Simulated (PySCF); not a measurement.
## Single-point calculation of C₄H₁₄N₂Si

The run: single-point calculation of C₄H₁₄N₂Si, SMILES CN(C)[SiH2]N(C)C. Method and program: wB97X/def2-SVP, RKS (PySCF 2.14.0).

The geometry comes from this level: PBE0-D4/def2-TZVP.

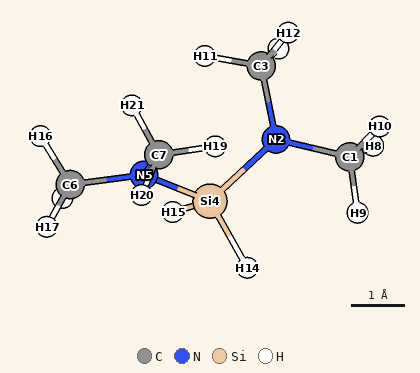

*The structure as given in the input (ball-and-stick view, seen at a tilt; atoms are numbered from 1 in the order of the input).*

Bond lengths as drawn: C–H 1.09 to 1.10 Å, C–N 1.44 Å, H–Si 1.49 Å and N–Si 1.71 Å.

The input (input.py)
```python
from pyscf import gto, dft

mol = gto.M(
    atom='''
C        1.061960      -1.916750      -1.628160
N        0.400570      -0.742520      -1.123120
C        0.601640       0.434280      -1.930070
Si      -0.781910      -0.779030       0.116660
N       -0.570940       0.572760       1.148560
C       -1.662270       1.318740       1.717630
C        0.710850       0.873280       1.734350
H        0.700660      -2.201840      -2.627050
H        0.897470      -2.763070      -0.958680
H        2.145370      -1.753060      -1.707170
H        0.107140       1.294450      -1.473900
H        1.670160       0.672350      -2.018730
H        0.205720       0.311870      -2.948790
H       -0.587450      -2.122430       0.740340
H       -2.204240      -0.658920      -0.323860
H       -1.496600       2.399410       1.610240
H       -1.793680       1.113080       2.790020
H       -2.597140       1.069760       1.212130
H        1.497590       0.304170       1.234690
H        0.743470       0.633920       2.807280
H        0.951650       1.939540       1.627610
''',
    max_memory=1860,
    verbose=3,
    charge=0,
    basis='def2-svp',
)

myscf = dft.RKS(mol)
myscf.xc = 'wb97x'
myscf.grids.level = 5
myscf.conv_tol = 1e-10
myscf.kernel()
if not myscf.converged:
    myscf = myscf.newton().run(myscf.mo_coeff, myscf.mo_occ)

e_final = myscf.e_tot
print('E(%s) = %.9f' % ('WB97X', e_final))
```

Machine: 1 thread of Arm Neoverse V1, 112 GiB of memory available, shared host.

Run as:
```bash
OMP_NUM_THREADS=1 python input.py
```

Output
```
converged SCF energy = -559.507003835158
E(WB97X) = -559.507003835
```

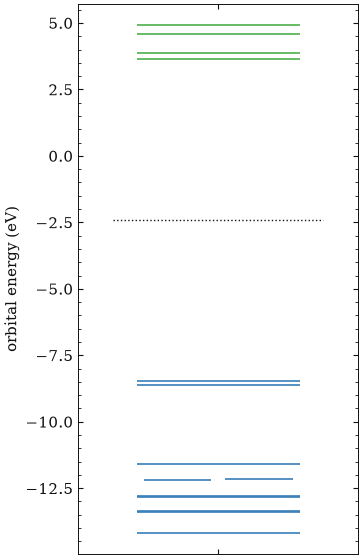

*Orbital energies near the frontier; the dotted line parts filled from empty levels, and levels within 0.02 eV of each other stand side by side.*

Highest filled −8.48 eV, lowest empty 3.64 eV, 12.12 eV apart.

Results in brief

| quantity | value |
| --- | --- |
| outcome | converged |
| total energy | −559.507004 hartree |
| basis functions | 172 |
| HOMO | −8.48 eV |
| LUMO | 3.64 eV |
| dipole moment | 0.90 D |
| wall time | 3.1 min |
| peak memory | 1.5 GiB |
